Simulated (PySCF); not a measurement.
Input

```
{"job": {"kind": "uv", "xc": "CAM-B3LYP", "basis": "def2-SVPD", "dynamic": true, "nstates": 6, "ntriplets": 0}, "charge": 0, "multiplicity": 1}
F      1.555120     0.007614    -0.302699
Si    -0.048170     0.045580    -0.042539
H     -0.524600     1.444297    -0.226921
H     -0.316005    -0.412959     1.348811
H     -0.707835    -0.860930    -1.022544
```

Command:

```sh
OMP_NUM_THREADS=1 python probes_run.py task.json out
```

Geometry: PBE0-D3(BJ)/def2-SVP.

Level of theory: CAM-B3LYP/def2-SVPD, SCF density, gas phase (PySCF 2.14.0).

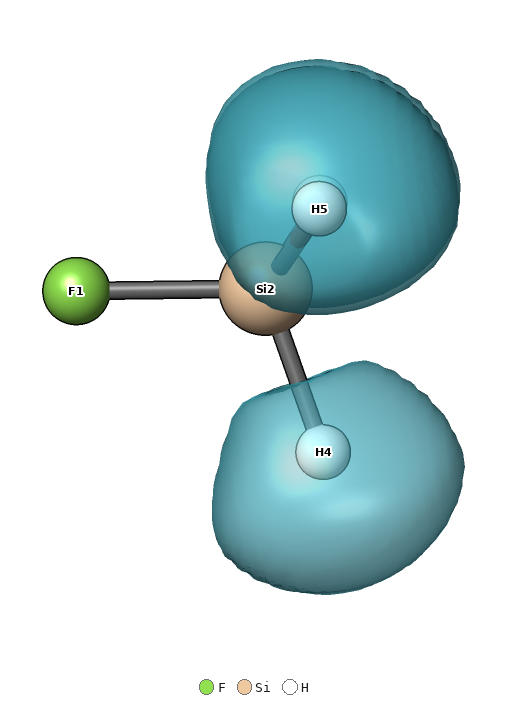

FH$_{3}$Si (monofluorosilane). Isosurface of the electron localisation function at 0.9 (cyan), seen from one side. Core shells and regions of very low density are left out.

Question: Where are the electrons localised?

Answer: At this value the surface marks out three regions around hydrogen nuclei.

Values along some short contacts:
Si–F (1.62 Å): the ELF peaks at about 0.85 in the valence shell of F, 0.6 Å from its nucleus, and is about 0.45 at the midpoint. Si–H (1.49 Å): the ELF climbs to about 1 towards the hydrogen, as it does in any bond to H.

The TDDFT CAM-B3LYP/def2-SVPD run behind this (5 atoms in its input) took 2.4 s (wall time) on one thread of Arm Neoverse V2, with a peak memory of 0.33 GiB. The host was shared with other jobs, which can slow a run.
